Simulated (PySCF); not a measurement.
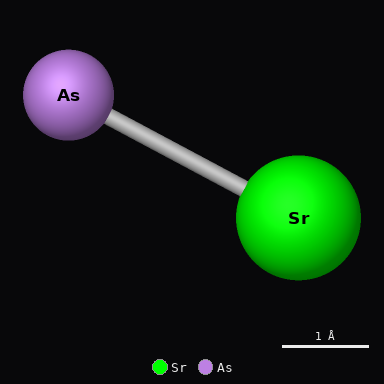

A diatomic species, drawn at its PBE/STO-3G (UKS) bond length. State: charge +1, triplet. Singly occupied orbitals: π↑↑. Program: PySCF 2.14.0; non-relativistic.

Give the equilibrium distance, the harmonic wavenumber and the dissociation energy to ground-configuration atoms with PBE/STO-3G (UKS).

The species is SrAs(+).

| level | r_e (Å) | ω_e (cm⁻¹) | D_e (eV) |
| --- | --- | --- | --- |
| PBE/STO-3G (UKS) | 3.038 | 205 | 1.76 |
